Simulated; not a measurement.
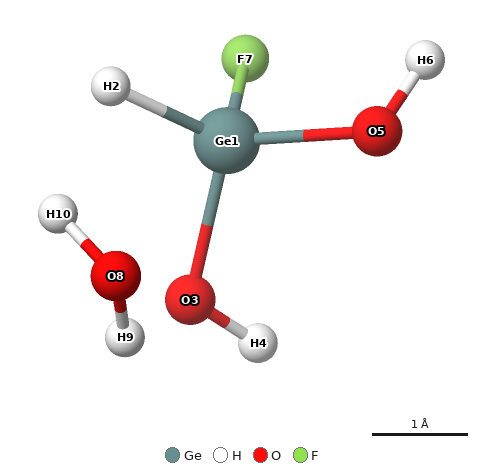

Starting structure of GeH$_{5}$O$_{3}$F. A ball-and-stick model, seen from a free direction.

The run was meant to prepare an end point of a later path (reaction) calculation, from a guessed geometry; whether the relaxed structure still is that end point isn't judged here.

Theory: RKS r2SCANh-D4/def2-SVP.

The input:
```yaml
crystal:
  periodic: [false, false, false]
  atoms:
    - { symbol: Ge, position_ang: [-0.189469, -0.098778, 0.100392] }
    - { symbol: H, position_ang: [-0.303784, 0.065671, 1.623876] }
    - { symbol: O, position_ang: [1.522025, -0.299959, -0.254946] }
    - { symbol: H, position_ang: [1.70479, -0.407447, -1.195478] }
    - { symbol: O, position_ang: [-0.884029, 1.1154, -0.954152] }
    - { symbol: H, position_ang: [-1.754331, 0.850407, -1.276718] }
    - { symbol: F, position_ang: [-1.011351, -1.557174, -0.357604] }
    - { symbol: O, position_ang: [1.477614, 1.889306, 1.535297] }
    - { symbol: H, position_ang: [2.069879, 1.37039, 0.971299] }
    - { symbol: H, position_ang: [1.104057, 1.195884, 2.122434] }
basis:
  gaussian: { orbitals: def2-SVP }
hamiltonian:
  xc: r2scanh
  dispersion: d4
relax:
  f_tol: 0.03
  max_steps: 50
```

Launched with:
```bash
dft run input.yaml --threads 4 --pin off --max-ram 5120MiB --backend cpu --events-out ev --progress --plain --runs-dir out
```

Q: What does the optimiser find from here?

A: Over 23 accepted moves (27 points after the start) the energy falls by 48.1 kJ/mol. The largest force component goes from 0.82 to 0.02 eV/Å. The line search rejected the trial steps at points 3, 7, 10, 18 of the run, counted from 0. H9 moves most after the best rigid fit: 1.56 Å. By element the largest moves are H 1.56 Å, O 0.69 Å, F 0.54 Å, Ge 0.28 Å. Some distances before and after: Ge1–O8 2.965 → 2.272 Å, Ge1–F7 1.736 → 1.765 Å, Ge1–O5 1.752 → 1.778 Å, Ge1–H2 1.537 → 1.515 Å. New bonds form, among them: Ge1–O8 (2.96 → 2.27 Å). Among the angles between lasting bonds that change: H2–Ge1–O3 106.5° → 118.5°, O3–Ge1–F7 108.1° → 97.9°, O5–Ge1–F7 103.6° → 97.9°. Among other motions, groups turn about Ge1–O3 by about 65°, Ge1–O5 by about 20°.

Step by step:

```tsv
step	E − E(0), kJ/mol	largest force component, eV/Å	note
0	0.00	0.8216	
1	-5.68	1.2264	
2	-8.13	0.5993	
3	-2.74	2.2271	rejected
4	-12.38	0.7980	
5	-15.09	0.5114	
6	-17.53	0.3247	
7	-15.96	1.5436	rejected
8	-20.53	0.4137	
9	-23.32	0.6430	
10	-22.28	1.3816	rejected
11	-25.78	0.4736	
12	-27.77	0.3109	
13	-29.30	0.3074	
14	-29.90	0.3876	
15	-30.54	0.0734	
16	-30.86	0.2083	
17	-32.25	0.2096	
18	-29.66	1.6293	rejected
19	-33.56	0.1656	
20	-34.78	0.4517	
21	-37.62	0.2662	
22	-41.74	0.3876	
23	-43.15	0.6734	
24	-43.80	1.2103	
25	-48.05	0.0556	
26	-48.11	0.0562	
27	-48.13	0.0199
```

Final geometry:

```xyz
10

Ge   -0.0519   -0.1086    0.3398
H    -0.5335   -0.5358    1.7110
O     1.6313   -0.4580   -0.1139
H     1.6437   -1.1536   -0.7824
O    -0.6980    1.3943   -0.3563
H    -1.2880    1.1792   -1.0887
F    -0.8388   -1.2422   -0.7607
O     1.1164    1.5070    1.4284
H     0.7772    2.2476    0.9017
H     1.9770    1.2936    1.0355
```

After the run, drawn alike:

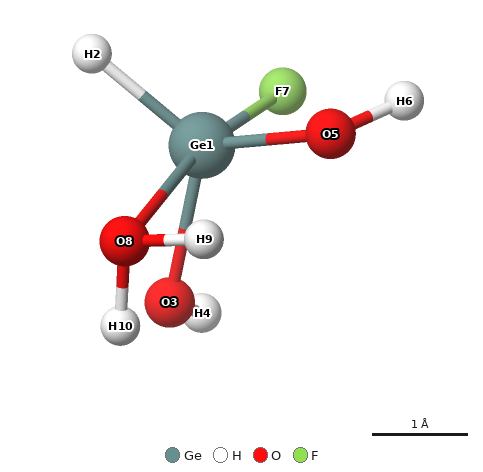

Run time: the r2SCANh-D4/def2-SVP relaxation behind this (10 atoms in its input) took 67 s on 4 threads of Arm Neoverse V2, with a peak memory of 0.3 GiB. The host was shared, and the program was a development build.
